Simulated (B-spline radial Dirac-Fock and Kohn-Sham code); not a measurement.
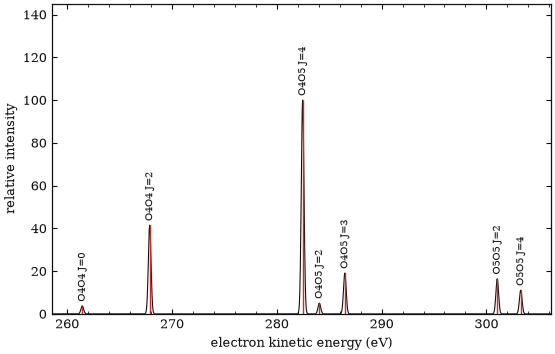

The Auger multiplet of an N6 hole with both final holes in O45, lines labelled by the leading pair of holes and J, broadened by 0.30 eV full width. Kinetic energies count from the vacuum level; very weak lines are left out. Lines are named by their largest jj component, which in light atoms can differ from the customary names. It refers to lawrencium in charge state +3 (Lr³⁺), configuration [Rn] 5f14. Level of theory: Dirac–Fock ΔSCF energies in intermediate coupling of the two holes, Coulomb rates, valence shells as spectators; calculated with a radial B-spline solver.

Which line is strongest?

N6-O4O5 J=4 at 282.5 eV, 51 % of the multiplet.
